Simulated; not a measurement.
**ClF3Hf (SMILES [F][Hf]([F])([F])[Cl]): density, localisation and related maps**

Input file:

```
crystal:
  periodic: [false, false, false]
  atoms:
    - {symbol: F, position_ang: [-0.671888, -0.515514, 1.714542]}
    - {symbol: Hf, position_ang: [0.015857, -0.091310, 0.004723]}
    - {symbol: F, position_ang: [1.827954, -0.626510, -0.074747]}
    - {symbol: F, position_ang: [-0.961433, -1.048142, -1.301352]}
    - {symbol: Cl, position_ang: [-0.160490, 2.207877, -0.384566]}
basis:
  gaussian: {orbitals: def2-TZVPP}
hamiltonian: {xc: pbe0, dispersion: d4}
output: {orbitals: {seedname: orbitals}}
```

Launched as:

```sh
dft run in.yaml --threads 4 --pin off --events-out ev --progress --plain --max-ram 10444MiB
```

Geometry: PBE0-D4/def2-TZVP; core potentials replace the inner electrons of Hf.

Level of theory: RKS PBE0-D4/def2-TZVPP.

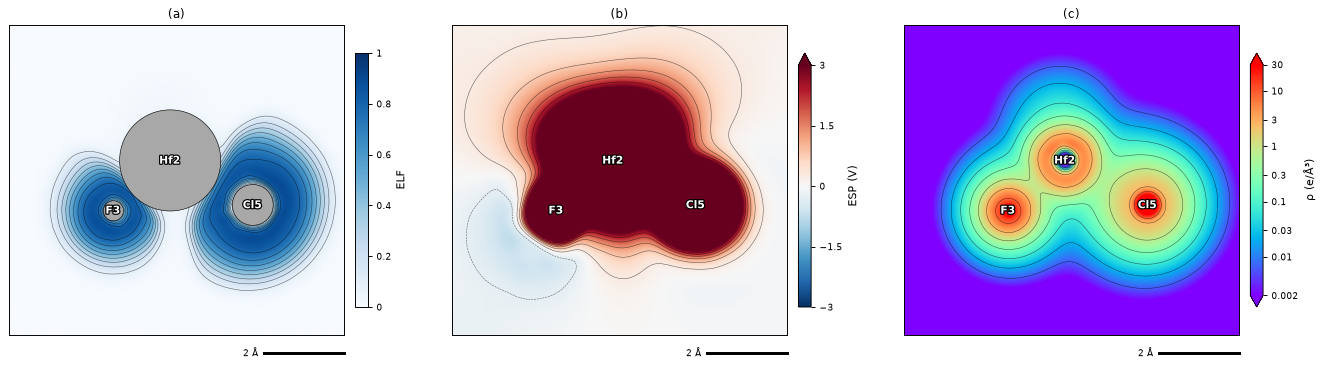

Figure 1. (a) electron localisation function; (b) molecular electrostatic potential; (c) electron density on the plane of atoms F3, Hf2 and Cl5. Grey discs cover the atomic cores in the ELF map.

**Describe what can be read from this map.**

The plane passes through Hf, F and Cl nuclei.
Hf–F (1.89 Å): ρ at the midpoint is about 0.98 e/Å³; the ELF peaks at about 0.85 in the valence shell of F, 0.5 Å from its nucleus, and drops to about 0.20 between the two atoms.
Hf–Cl (2.34 Å): ρ is about 0.62 e/Å³ halfway; the ELF peaks at about 0.85 in the valence shell of Cl, 0.8 Å from its nucleus, and is about 0.40 at the midpoint.
In this plane, outside the dense part of the molecule, the potential is most negative (−0.7 V) near F3.

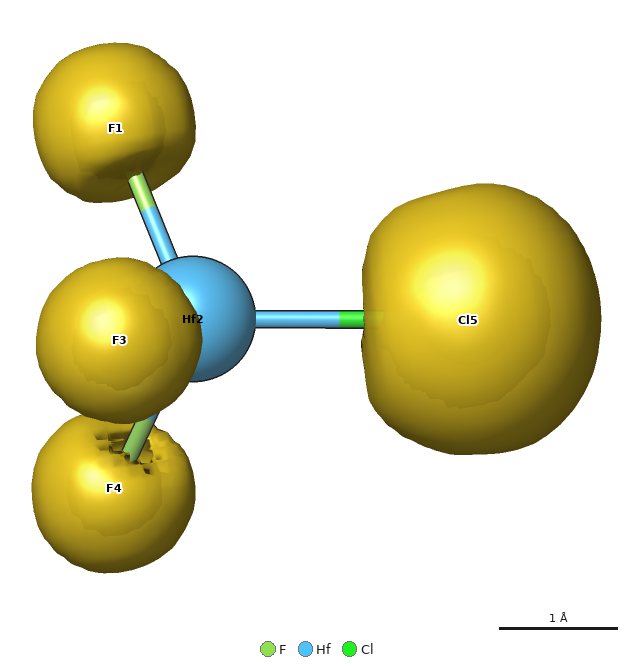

Figure 2. Isosurface of the electron localisation function at 0.8 (yellow), seen at a tilt. Only the valence region is drawn (cores and ρ < 0.01 e/Å³ removed).

**Where are the electrons localised?**

The ELF exceeds this value in one region wrapped around Cl (its valence shell) and three regions wrapped around F (the valence shell of each).

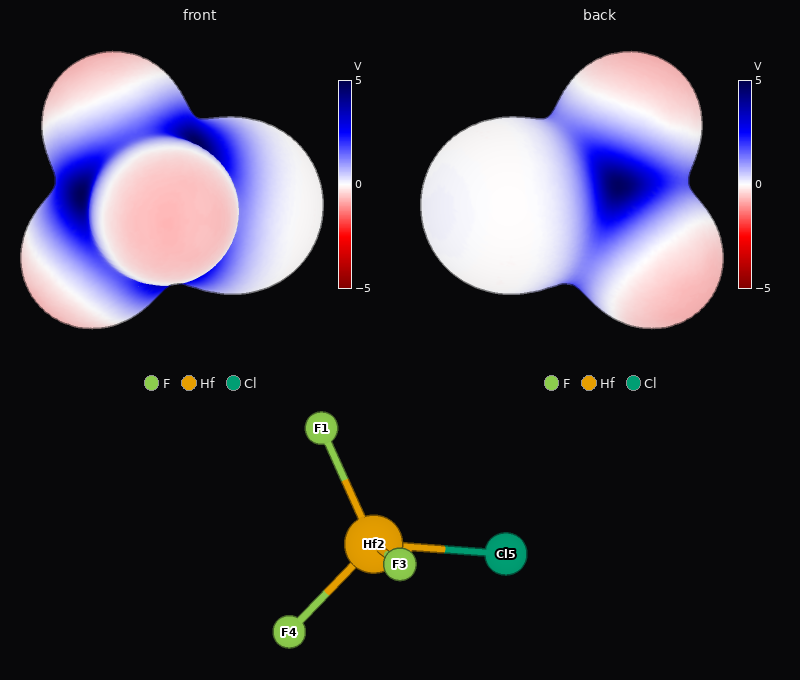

Figure 3. The electrostatic potential painted on the density surface at 0.002 e/bohr³, seen from the front and from behind; red is negative and blue positive. The bare structure is drawn below in the same view.

**Which sites attract a positive test charge, and which a negative one?**

A positive charge is drawn to the negative regions and a negative charge to the positive ones. The most negative region (about −0.7 V) lies over F1, F3 and F4, the most positive (about +4.6 V) over Hf2.

Time and hardware: a run of the PBE0-D4/def2-TZVPP single point behind this (5 atoms in its input) needed 1.6 s (wall time) on 4 threads of Arm Neoverse V2. The host was shared, and the program was a development build.
